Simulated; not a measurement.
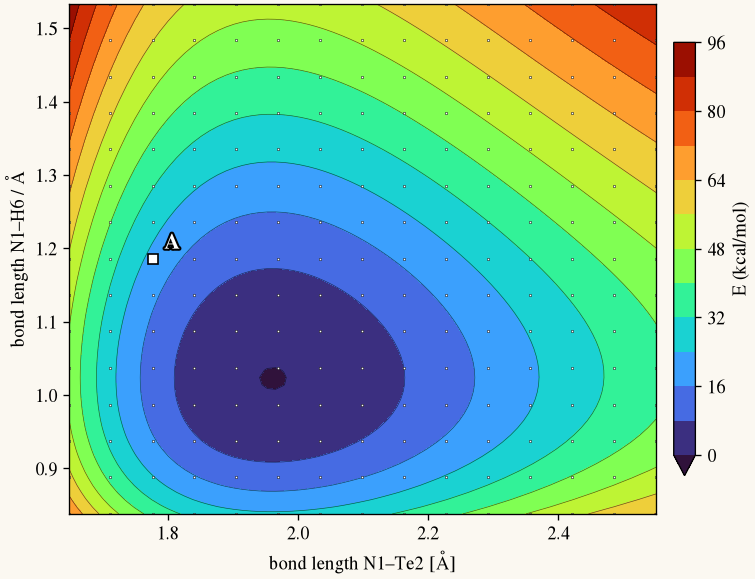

CH2NSTe, SMILES N[Te][C+]=S, charge +1. Coordinates scanned: (1) bond length N1–Te2; (2) bond length N1–H6. Nothing is relaxed (all other coordinates rigid). The grid has 15 × 15 points. Points are written as (first, second). Energies: kcal/mol, counted from the lowest grid point. The reference is spin-restricted, which grows unreliable where a bond is stretched far. The calculation used an electronic-structure code, RKS SPW92 (LDA)/def2-TZVP.

In the figure: filled contours, dots at the grid points, the point A. Between grid points the surface is interpolated.

Which way does the force act at A, and how strong is it?

Answer. A, at (1.777 Å, 1.186 Å), is not a stationary point. The computed force is 159 kcal/mol for each Å towards larger values of bond length N1–Te2 and 95.2 kcal/mol for each Å towards smaller values of bond length N1–H6.

Run time: the run behind this (6 atoms in its input) took 21 min on one thread of Arm Neoverse N1. The host was shared, and the program was a development build.
